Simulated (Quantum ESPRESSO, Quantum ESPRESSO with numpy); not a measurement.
# CdPbS2 (invented, CuAu-ordered zincblende type): band edges, effective masses and transport, part 7 of 7

How do electrons and holes move in CdPbS2 (invented, CuAu-ordered zincblende type)? Find the band edges, their curvature and the transport coefficients against doping.

Quantum ESPRESSO 7.5; DFT PBEsol, scalar-relativistic, plane waves, GBRV ultrasoft pseudopotentials.

So far. Step 6 (Bands along a path): On this path the gap is indirect, 1.03 eV, with the valence top at A and the conduction bottom at R. The least direct gap is 1.29 eV. Step 7 (Curvature at the band edges): The refined gap is 1.034 eV, within a few meV of the value on the ground-state mesh. Spin–orbit coupling is left out, and with these heavy atoms it can move the edges and change the masses.

## (8) Transport from the interpolated bands

Boltzmann transport with one relaxation time: doping only moves the chemical potential, and τ drops out of the Seebeck and Hall coefficients.

This step: DFT PBEsol, scalar-relativistic, plane waves, GBRV ultrasoft pseudopotentials (Quantum ESPRESSO with numpy post-processing).

Numbers from this step:

- hole density-of-states mass at 300 K: 0.853 m_e, all valleys
- electron density-of-states mass at 300 K: 0.612 m_e, all valleys; rough where light
- gap used: 1.034 eV

Rigid bands, constant relaxation time; rows that the mesh does not resolve are left out; y agrees with x. Transport, by row, the first 40 of 48 rows:

```
T (K)  doping (cm^-3, + holes)  mu - E_VBM (eV)  S x (uV/K)  S z (uV/K)  sigma/tau x (1/(Ω m s))  sigma/tau z (1/(Ω m s))  kappa_e/tau x (W/(m K s))  kappa_e/tau z (W/(m K s))  S² sigma/tau x (W/(m K² s))  S² sigma/tau z (W/(m K² s))  R_H, B along z (cm³/C)  Lorenz number (1e-8 V²/K²)  conductivity mass (m_e)  minority/majority carriers  mean S with tau ~ 1/DOS (uV/K)
  300                 -1.00e21            1.357       -41.3       -41.5                  5.08e19                  6.77e19                    3.58e14                    4.79e14                      8.67e10                      1.17e11                -0.00551                        2.35                      0.5                    3.20e-25                           -19.3
  300                 -3.00e20            1.221         -79         -79                  1.73e19                  2.31e19                    1.22e14                    1.63e14                      1.08e11                      1.44e11                 -0.0185                        2.35                    0.439                    2.00e-22                           -27.2
  300                 -1.00e20            1.143        -112        -112                  6.35e18                  8.47e18                    4.78e13                    6.39e13                      7.97e10                      1.06e11                 -0.0548                        2.51                    0.399                    1.30e-20                           -32.3
  300                 -3.00e19            1.078      -167.8      -167.7                  2.01e18                  2.69e18                    1.42e13                    1.90e13                      5.66e10                      7.55e10                   -0.18                        2.36                    0.378                    5.10e-19                          -102.8
  300                 -1.00e19            1.037      -245.5      -245.6                  6.83e17                  9.11e17                    4.53e12                    6.04e12                      4.11e10                      5.50e10                  -0.535                        2.21                    0.371                    7.60e-18                            -184
  300                 -3.00e18                1      -343.1      -343.3                  2.06e17                  2.75e17                    1.33e12                    1.77e12                      2.43e10                      3.24e10                   -1.78                        2.14                    0.369                    1.00e-16                            -282
  300                 -1.00e18           0.9707        -436      -436.2                  6.89e16                  9.19e16                    4.39e11                    5.85e11                      1.31e10                      1.75e10                   -5.33                        2.12                    0.368                    9.80e-16                          -374.8
  300                 -1.00e17           0.9105      -633.6      -633.8                  6.90e15                  9.20e15                    4.37e10                    5.83e10                       2.77e9                       3.70e9                   -53.3                        2.11                    0.368                    1.00e-13                          -572.4
  300                  1.00e17           0.1366       673.7       674.1                  2.61e15                  4.80e15                    1.59e10                    3.08e10                       1.18e9                       2.18e9                    62.3                        2.09                    0.845                    1.00e-13                           616.8
  300                  1.00e18           0.0767       475.7       476.2                  2.60e16                  4.79e16                    1.59e11                    3.09e11                       5.90e9                      1.09e10                    6.23                        2.09                    0.845                    9.90e-16                           418.9
  300                  3.00e18           0.0474         382       382.6                  7.81e16                  1.44e17                    4.81e11                    9.32e11                      1.14e10                      2.10e10                    2.08                        2.11                    0.846                    1.10e-16                           325.5
  300                  1.00e19           0.0132       281.6       282.4                  2.59e17                  4.76e17                    1.63e12                    3.17e12                      2.05e10                      3.80e10                   0.623                        2.15                     0.85                    8.50e-18                           225.8
  300                  3.00e19          -0.0236         196       197.9                  7.68e17                  1.41e18                    5.09e12                    1.00e13                      2.95e10                      5.51e10                   0.207                        2.29                    0.862                    6.80e-19                           141.2
  300                  1.00e20          -0.0802       122.5       129.8                  2.44e18                  4.49e18                    1.89e13                    3.79e13                      3.67e10                      7.57e10                  0.0617                        2.69                    0.901                    2.30e-20                              61
  300                  3.00e20          -0.1526       102.1         115                  6.51e18                  1.32e19                    6.04e13                    1.17e14                      6.79e10                      1.74e11                  0.0192                        3.03                    0.969                    4.60e-22                             3.4
  300                  1.00e21          -0.2313       103.5        93.9                  1.87e19                  4.03e19                    1.46e14                    2.82e14                      2.01e11                      3.56e11                 0.00393                        2.46                     1.09                    6.60e-24                           -15.4
  600                 -1.00e21            1.345         -80       -80.1                  4.94e19                  6.59e19                    6.50e14                    8.69e14                      3.16e11                      4.23e11                -0.00555                         2.2                    0.514                    3.90e-13                           -36.7
  600                 -3.00e20            1.198      -139.6      -139.7                  1.66e19                  2.22e19                    2.19e14                    2.92e14                      3.24e11                      4.34e11                 -0.0186                        2.19                    0.457                    2.20e-11                           -60.4
  600                 -1.00e20            1.105      -202.3      -202.4                  5.92e18                  7.91e18                    8.18e13                    1.09e14                      2.43e11                      3.24e11                 -0.0554                         2.3                    0.428                    4.00e-10                          -102.8
  600                 -3.00e19            1.025        -286      -286.1                  1.84e18                  2.46e18                    2.59e13                    3.46e13                      1.51e11                      2.01e11                  -0.184                        2.35                    0.413                     6.30e-9                          -185.4
  600                 -1.00e19           0.9623      -373.5      -373.5                  6.22e17                  8.30e17                    8.77e12                    1.17e13                      8.67e10                      1.16e11                   -0.55                        2.35                    0.408                     6.40e-8                          -273.7
  600                 -3.00e18           0.8977      -474.5      -474.6                  1.87e17                  2.50e17                    2.64e12                    3.53e12                      4.22e10                      5.63e10                   -1.83                        2.35                    0.406                     7.40e-7                          -375.2
  600                 -1.00e18           0.8403      -568.4      -568.4                  6.25e16                  8.35e16                    8.82e11                    1.18e12                      2.02e10                      2.70e10                   -5.49                        2.35                    0.405                     6.80e-6                          -469.2
  600                 -1.00e17           0.7209      -765.9      -765.7                  6.26e15                  8.36e15                    9.28e10                    1.27e11                       3.67e9                       4.90e9                   -54.8                        2.49                    0.405                     6.80e-4                            -667
  600                  1.00e17           0.3438       832.4       837.1                  2.22e15                  4.22e15                    5.36e10                    9.00e10                       1.54e9                       2.96e9                    56.5                        3.79                    0.976                     6.80e-4                           708.9
  600                  1.00e18           0.2247       638.5         642                  2.21e16                  4.21e16                    4.09e11                    7.30e11                       9.02e9                      1.74e10                    5.71                        2.99                    0.978                     6.80e-6                           516.2
  600                  3.00e18           0.1675       544.5         548                  6.63e16                  1.26e17                    1.22e12                    2.18e12                      1.97e10                      3.79e10                     1.9                        2.98                    0.979                     7.50e-7                             422
  600                  1.00e19           0.1041         443       446.3                  2.20e17                  4.20e17                    4.06e12                    7.24e12                      4.32e10                      8.36e10                   0.568                        2.98                    0.983                     6.60e-8                           319.4
  600                  3.00e19           0.0441       354.3       357.5                  6.53e17                  1.25e18                    1.21e13                    2.14e13                      8.20e10                      1.60e11                   0.187                        2.97                    0.993                     6.90e-9                           228.1
  600                  1.00e20          -0.0276       269.4       271.3                  2.10e18                  4.06e18                    3.86e13                    6.74e13                      1.53e11                      2.99e11                   0.054                        2.92                     1.02                    5.20e-10                           134.5
  600                  3.00e20          -0.1026         213       209.8                  5.86e18                  1.16e19                    1.00e14                    1.71e14                      2.66e11                      5.08e11                   0.016                        2.66                     1.09                    4.00e-11                            63.1
  600                  1.00e21          -0.1952         164       149.3                  1.74e19                  3.43e19                    2.33e14                    3.93e14                      4.69e11                      7.64e11                 0.00334                        2.07                     1.22                    2.00e-12                            19.6
  900                 -1.00e21            1.325      -113.1      -113.2                  4.72e19                  6.31e19                    8.61e14                    1.15e15                      6.04e11                      8.09e11                -0.00558                        2.03                    0.537                     8.70e-9                           -53.3
  900                 -3.00e20            1.162      -186.7      -186.8                  1.57e19                  2.10e19                    2.88e14                    3.85e14                      5.48e11                      7.33e11                 -0.0187                        2.03                    0.483                     2.40e-7                           -98.5
  900                 -1.00e20             1.05      -264.2      -264.3                  5.50e18                  7.34e18                    1.03e14                    1.38e14                      3.84e11                      5.13e11                  -0.056                        2.09                    0.461                     3.00e-6                          -161.6
  900                 -3.00e19           0.9454      -359.1      -359.1                  1.69e18                  2.25e18                    3.22e13                    4.31e13                      2.17e11                      2.91e11                  -0.186                        2.13                    0.451                     3.90e-5                          -252.2
  900                 -1.00e19           0.8567      -450.6      -450.5                  5.66e17                  7.56e17                    1.10e13                    1.48e13                      1.15e11                      1.54e11                  -0.559                        2.17                    0.448                     3.70e-4                          -342.8
  900                 -3.00e18           0.7623      -550.9      -550.1                  1.71e17                  2.29e17                    3.87e12                    5.47e12                      5.20e10                      6.92e10                   -1.85                        2.57                    0.446                      0.0041                          -443.8
  900                 -1.00e18           0.6792      -626.1      -618.8                  5.95e16                  7.98e16                    2.81e12                    4.61e12                      2.33e10                      3.06e10                   -5.26                        5.71                        -                       0.035                          -527.3
  900                 -1.00e17           0.5687      -494.5        -410                  1.69e16                  2.41e16                    6.19e12                    1.06e13                       4.14e9                       4.05e9                   -14.9                        44.1                        -                         0.6                            -516
```

Mean of the diagonal. The Seebeck coefficient by p-type doping:

```csv
p-type doping (cm^-3),300 K (μV/K),600 K (μV/K),900 K (μV/K)
1.0e17,674,834,-179
1.0e18,476,640,596
3.0e18,382,546,634
1.0e19,282,444,549
3.0e19,197,355,457
1.0e20,125,270,360
3.0e20,106,212,278
1.0e21,100,159,196
```

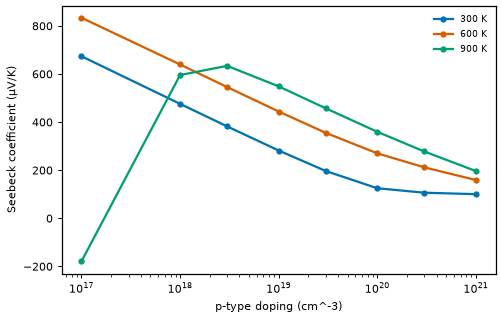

Seebeck coefficient against p-type doping.

The density of states has structure finer than the step of the table below, so its rows give means over 0.25 eV, whole bins alone (the curve runs from -1.5 to 2.52 eV). Peaks (eV: height): -0.420: 5.01, 2.100: 4.55.

Table of density of states by energy, zero at the valence-band maximum; means over each step:

| energy (eV) | density of states (states/eV/cell) |
| --- | --- |
| -1.25 | 0.367 |
| -1.00 | 0.575 |
| -0.75 | 1.46 |
| -0.50 | 3.24 |
| -0.25 | 2.40 |
| 0.00 | 0.0771 |
| 0.25 | 0 |
| 0.50 | 0 |
| 0.75 | 0 |
| 1.00 | 0.0282 |
| 1.25 | 0.490 |
| 1.50 | 1.18 |
| 1.75 | 2.18 |
| 2.00 | 3.58 |
| 2.25 | 2.49 |

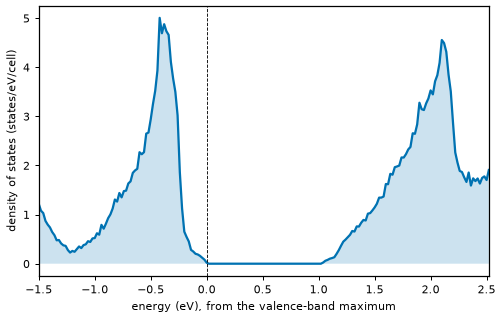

Density of states against energy.

The hot, lightly doped rows show conduction by both carriers. Its onset is set by the gap, which a semilocal level does not get right.

Settings: bands on 14×14×10 points, 1391 star functions (5 a point), sums on 81×81×55; no shift of the gap.

The thermal density-of-states mass of electrons, 0.61 mₑ, agrees with 0.59 mₑ from the curvature and the valley count.

## (9) Outcome

| Quantity | Value |
| --- | --- |
| gap | 1.034 eV, indirect |
| valence-band maximum | A |
| conduction-band minimum | R |
| electron masses (mₑ) | 0.276, 0.291, 0.636 |
| electron valleys | 2 |
| hole masses (mₑ) | 0.537, 1.01, 1.01 |
| Seebeck coefficient at 300 K, n-type 1e19 cm⁻³ (x, y, z) | -246, -246, -246 µV/K |
| Seebeck coefficient at 300 K, p-type 1e19 cm⁻³ (x, y, z) | 282, 282, 282 µV/K |

CdPbS2 (invented, CuAu-ordered zincblende type) has an indirect gap of 1.03 eV at this level, from A to R, with conductivity masses of 0.35 mₑ (from the curvature) for electrons and 0.78 mₑ for holes. The conduction valley is anisotropic: its heaviest mass is 2.3 times its lightest. A second conduction valley lies only 0.104 eV higher and fills at high doping or temperature. At 1e20 cm⁻³ and 300 K the power factor over τ is larger for electrons, by a factor of 1.8; equal relaxation times are assumed, which favours heavy bands. At low doping and high temperature, carriers excited across this gap cut the Seebeck coefficient and raise the Lorenz number. Between 1e17 and 1e18 cm⁻³ the Seebeck coefficient of holes falls by 198 µV/K, the (k/e) ln 10 = 198 µV/K a decade of a non-degenerate gas. Semilocal functionals usually give gaps that are too small, and light masses that are too light along with them. Spin–orbit coupling is left out, which can shift and split bands of the heavier elements. The structure was built on a prototype and is not known to exist; its stability against other structures was not tested.

Wall times in the study that this comes from, which may hold more runs than are used here (Quantum ESPRESSO's pw.x, PBEsol, CdPbS2, 4 atoms, cutoff 40 Ry), all on 4 MPI ranks of Arm Neoverse V1, shared host:

| run | k-mesh | dense mesh | runs | wall time |
| --- | --- | --- | --- | --- |
| SCF | 4×4×4 | – | 1 | 8.7 s |
| cell relaxation | 10×10×6 | – | 1 | 9.4 min |
| SCF | 10×10×6 | – | 1 | 62 s |
| states at fixed density | 14×14×10 | 14×14×10 | 1 | 3.2 min |
| bands at fixed density | – | – | 2 | 57 s to 3.4 min each |

Each time is that of one step. Some steps read the files of earlier runs, which need not all be listed here.

[Launcher and loader lines and one remark on files are left out of these logs.]

[Logs are printed without paths, hosts, clocks, repeated set-up lines and the standing remarks that a program may print on its own settings, such as how far it seeks lower states.]

[Hosts, paths, dates, database ids (printed as entryN), source tags and the programs' standing remarks are cut or masked in the printed files.]
